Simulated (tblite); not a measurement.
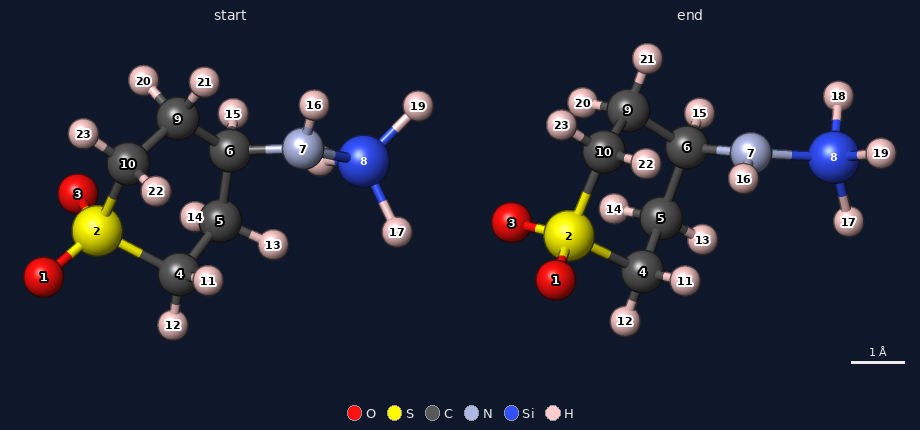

The structure of C5H13NO2SSi before (left) and after (right) a relaxation, at one scale.

The picture is a ball-and-stick view, seen at a tilt.

Method: tblite, GFN2-xTB geometry optimisation, gas phase. 

Q: What changed between the two?

A: The atom that moves furthest after the best rigid fit is H19 (1.93 Å). Largest moves by element: H 1.93 Å, O 1.44 Å, C 0.56 Å, S 0.54 Å, Si 0.54 Å, N 0.29 Å. Some distances before and after: C6–C9 1.457 → 1.538 Å, N7–Si8 1.791 → 1.720 Å, C5–C6 1.472 → 1.541 Å, C4–H11 1.139 → 1.086 Å. Bond angles that change, for instance: C6–N7–Si8 110.4° → 123.8°, C5–C6–C9 122.3° → 111.4°, N7–Si8–H19 112.8° → 103.8°. Groups turn about C6–C9 by about 40°, C5–C6 by about 35°, S2–C4 by about 20°. The energy falls by 1.478 eV in 182 geometry steps.

Time and hardware: the GFN2-xTB geometry optimisation behind this (23 atoms in its input) took 1.6 s on one thread of Intel Xeon 6975P-C, with a peak memory of 0.18 GiB. The host was shared with other jobs, which can slow a run.
